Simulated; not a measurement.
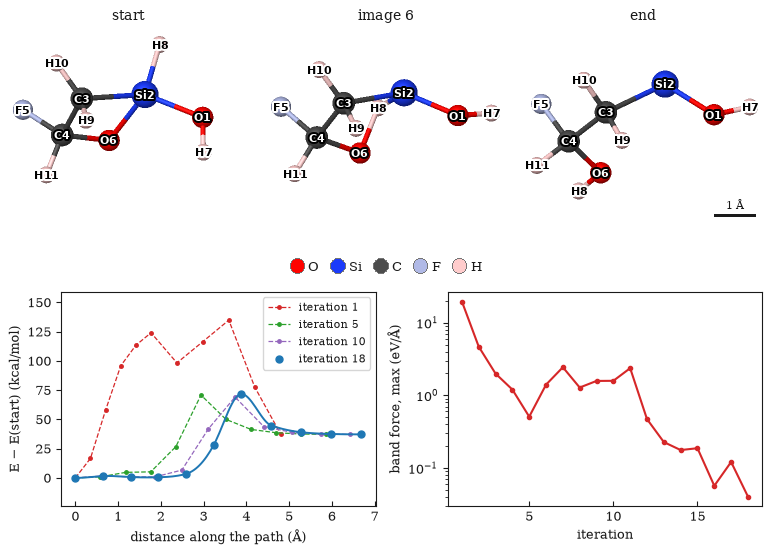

A search for the minimum-energy path of C$_{2}$H$_{5}$FO$_{2}$Si by the nudged elastic band. Images are numbered from 0 (start) to 10 (end). The plot follows the band through its iterations. The picture is a ball-and-stick view, seen from a free direction.

Computed with an electronic-structure code, RKS B3LYP-D4/def2-SVP. Set-up: 9 movable images; climbing image; force threshold 0.05 eV/Å; iteration limit 58; starting path through a guess of the saddle point.

> Did the band converge, and can the barrier be trusted?

The run is converged, with reservations. The band converged in 18 iterations. The largest component of the band force went from 20 to 0.041 eV/Å. The climbing image converged on the top of the path. Its vibrational analysis gives one imaginary mode (1473i cm⁻¹), as a transition state must have. The first iteration put the highest image at 134.9 kcal/mol. The highest point, image 6, lies 71.8 kcal/mol above the start and 34.5 kcal/mol above the end; the end is at +37.2 kcal/mol relative to the start.

Wall time of the runs: B3LYP-D4/def2-SVP vibrational analysis, 2.3 min; B3LYP-D4/def2-SVP path search (11 atoms), 8.3 min. They ran on 2 threads of Arm Neoverse V1. Each time covers all that its run computed. The hosts were shared, and the program was a development build.
